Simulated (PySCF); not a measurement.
**NMR shielding calculation, with input and output: CH9OPSi2**

System: CH9OPSi2.
Method: GIAO WP04/pcSseg-1 NMR shielding, non-relativistic, gas phase (PySCF 2.14.0).

The geometry comes from this level: PBE0-D3(BJ)/def2-SVP. Figures and captions count atoms from 1; the log counts them from 0 in places.

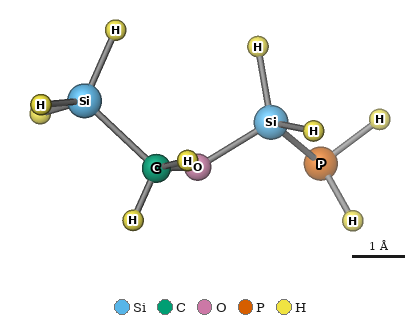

**Figure 1.** The structure (ball-and-stick view, seen at a tilt).

### Input file
```
{"job": {"kind": "nmr", "xc": "WP04", "basis": "pcSseg-1", "pop": false}, "charge": 0, "multiplicity": 1}
Si    -2.514026     0.494736     0.221151
C     -1.210546    -0.510078    -0.735431
O      0.029410     0.165562    -0.771916
Si     1.276400    -0.064552     0.309602
P      3.062827     0.942895    -0.615420
H     -3.818885    -0.237470     0.213795
H     -2.064549     0.679713     1.634460
H     -2.689257     1.834082    -0.412908
H     -1.555776    -0.659229    -1.773298
H     -1.117420    -1.523859    -0.296652
H      1.009339     0.594639     1.626969
H      1.439645    -1.535561     0.549154
H      3.909510     0.535845     0.463969
H      3.404159    -0.182157    -1.426862
```

The first line tells a small driver script what to run in PySCF; the rest is the geometry in Å.

Machine: 1 CPU thread, shared host.

Command:
```bash
OMP_NUM_THREADS=1 python <driver script> task.json out
```

### Output
```
coarse grid: 12624 points
cycle   1  E = -1051.6004273118  dE =  8.740e-02  |g| = 9.755e-01  |ddm| = 3.306e+00
cycle   2  E = -1050.9626240096  dE =  6.378e-01  |g| = 1.981e+00  |ddm| = 2.975e+00
cycle   3  E = -1051.7630861298  dE = -8.005e-01  |g| = 1.623e-01  |ddm| = 2.531e+00
cycle   4  E = -1051.7679974198  dE = -4.911e-03  |g| = 6.504e-02  |ddm| = 2.377e-01
cycle   5  E = -1051.7689435170  dE = -9.461e-04  |g| = 1.874e-02  |ddm| = 1.014e-01
cycle   6  E = -1051.7690376259  dE = -9.411e-05  |g| = 4.116e-03  |ddm| = 2.397e-02
cycle   7  E = -1051.7690412782  dE = -3.652e-06  |g| = 1.116e-03  |ddm| = 4.432e-03
final grid: 106544 points
cycle   8  E = -1051.8181979625  dE = -1.749e-05  |g| = 6.415e-03  |ddm| = 1.743e-02
cycle   9  E = -1051.8181855112  dE =  1.245e-05  |g| = 1.059e-02  |ddm| = 1.001e-02
cycle  10  E = -1051.8182047910  dE = -1.928e-05  |g| = 9.928e-04  |ddm| = 6.665e-03
cycle  11  E = -1051.8182049951  dE = -2.041e-07  |g| = 2.356e-04  |ddm| = 1.183e-03
cycle  12  E = -1051.8182050091  dE = -1.398e-08  |g| = 5.635e-05  |ddm| = 2.522e-04
cycle  13  E = -1051.8182050098  dE = -6.885e-10  |g| = 1.352e-05  |ddm| = 7.039e-05
```

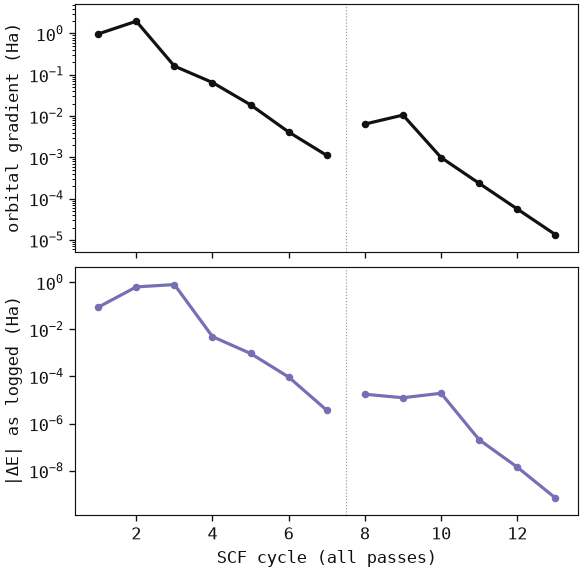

**Figure 2.** Convergence of the self-consistent field: orbital gradient and size of the energy change against the SCF cycle. The dotted line marks the change from a coarse to the final integration grid. The first 7 cycles use a coarse grid, the final grid takes over at cycle 8, and the field converges after 13 cycles in all.

```
converged SCF energy = -1051.8182050098

GIAO shielding tensors (ppm)
atom      isotropic    diamagn.    paramagn.     s11        s22        s33       span
  0 Si     404.092     880.668    -476.576    375.890    400.107    436.279     60.389
  1 C      115.090     247.632    -132.541     77.863     92.657    174.752     96.889
  2 O      320.136     401.960     -81.824    294.211    320.758    345.438     51.227
  3 Si     344.623     883.618    -538.995    270.268    343.075    420.525    150.256
  4 P      533.436     969.732    -436.296    481.983    525.804    592.520    110.537
  5 H       28.384      28.136       0.248     25.586     26.033     33.533      7.947
  6 H       28.107      30.252      -2.145     24.839     27.620     31.863      7.024
  7 H       28.156      29.189      -1.033     25.303     26.560     32.606      7.303
  8 H       27.824      29.250      -1.425     23.400     26.802     33.272      9.872
  9 H       28.199      31.587      -3.388     23.941     27.473     33.182      9.241
 10 H       27.048      32.049      -5.001     23.027     26.869     31.248      8.221
 11 H       26.842      31.935      -5.094     23.345     26.244     30.937      7.592
 12 H       30.578      28.997       1.581     26.382     27.580     37.771     11.390
 13 H       30.033      30.086      -0.053     25.544     27.768     36.787     11.243
```

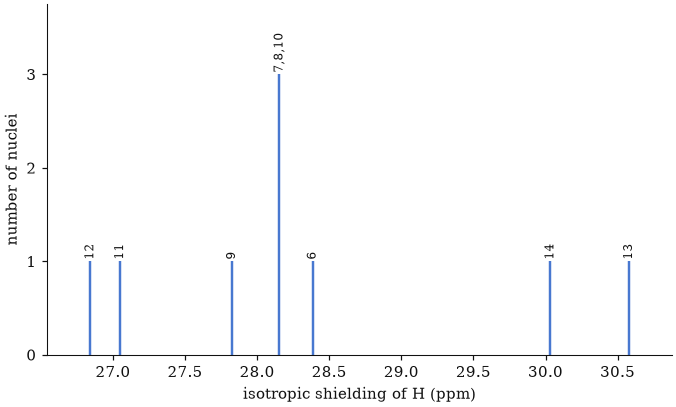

**Figure 3.** Isotropic shieldings of the hydrogen nuclei in this fixed geometry, labelled by atom number; shielding grows to the right, so chemical shift grows to the left. The least shielded is H12 (26.8 ppm), the most shielded H13 (30.6 ppm).

### Results in brief

| quantity | value |
| --- | --- |
| outcome | converged |
| total energy | −1051.818205 hartree |
| HOMO | −8.61 eV |
| LUMO | −1.56 eV |
| dipole moment | 1.74 D |
| isotropic shielding, Si | 344.6 to 404.1 ppm |
| isotropic shielding, C | 115.1 ppm |
| isotropic shielding, O | 320.1 ppm |
| isotropic shielding, P | 533.4 ppm |
| isotropic shielding, H | 26.8 to 30.6 ppm |
| wall time | 15 s |
| peak memory | 0.84 GiB |

Hardware: one thread of Arm Neoverse V1. The machine was shared with other jobs.
